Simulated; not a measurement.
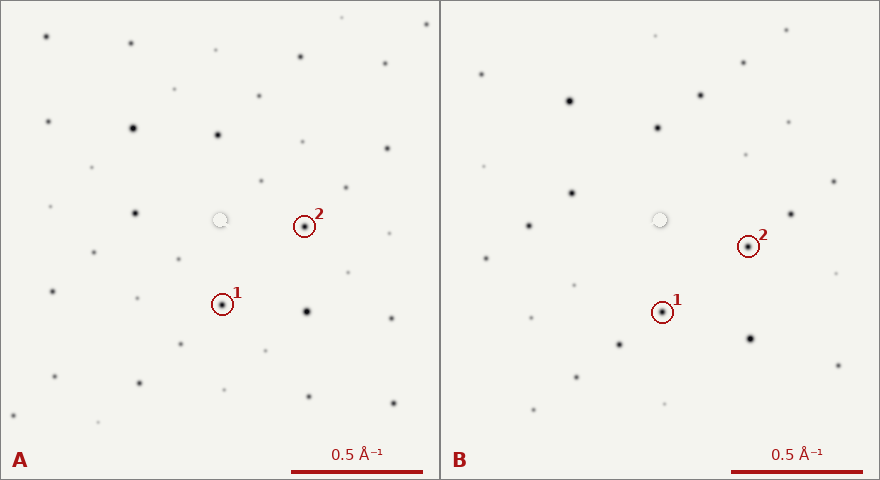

Kinematic electron diffraction patterns (200 kV, B = 0.5 Å², same scale) along [110] of the run's own cell, for the start and the end of one relaxation of Tl2Zn with DFT PBE, scalar-relativistic, plane waves, PAW. k mesh 6×6×10. The start is a generated model structure, and the relaxation ends in the nearest stationary point of its symmetry, not necessarily the ground state. Spot 1 is -1 1 1 and spot 2 is 1 -1 1 in both.

Start structure:

```yaml
crystal:
  lattice:
    - [6.42242, 0.00000, 0.00000]
    - [0.00000, 6.58267, 0.00000]
    - [0.00000, 0.00000, 4.14233]
  atoms:
    - { symbol: Zn, position: [0.50000, 0.50000, 0.50000] }
    - { symbol: Zn, position: [0.00000, 0.00000, 0.00000] }
    - { symbol: Tl, position: [0.88309, 0.27390, 0.50000] }
    - { symbol: Tl, position: [0.61691, 0.77390, 0.00000] }
    - { symbol: Tl, position: [0.11691, 0.72610, 0.50000] }
    - { symbol: Tl, position: [0.38309, 0.22610, 0.00000] }
```

Question: Which pattern belongs to the start structure, and which to the relaxed one?

Answer: A is the start: its cell gives d(1) = 3.077 Å, d(2) = 3.077 Å and an angle of 84.0°. B is the relaxed structure, with d(1) = 2.841 Å (-7.7 %), d(2) = 2.841 Å (-7.7 %) and 71.7°.

Question: Name reflections whose intensity changes strongly on relaxation.

Answer: 1 -1 0 fades out of sight; 3 -3 0 comes into sight; 2 -2 -1 goes from 5.4 to 32 % of the strongest spot; 3 -3 -1 goes from 17 to 9.5 % of the strongest spot.

Question: What did the relaxation do to the structure and the energy?

Answer: The volume changed by -4.8 % to 27.80 Å³ an atom; with the mean shift removed, the atoms moved by up to 0.23 Å relative to the cell; the space group stayed Pnnm (No. 58); the free energy fell by 31 meV an atom. Relaxed cell: a = 6.425 Å, b = 7.408 Å, c = 3.504 Å, α = 90.00°, β = 90.00°, γ = 90.00°.

Timing: the PBE cell relaxation behind this (6 atoms in its input) needed 15 min of wall time on one thread of Arm Neoverse V1, with a peak memory of 0.8 GiB. The command was `dft run input.yaml --threads 1 --pin off --max-ram 2560MiB --backend cpu --events-out ev --progress --plain --runs-dir out`. The host was shared, so the time is rough. The program was a development build.
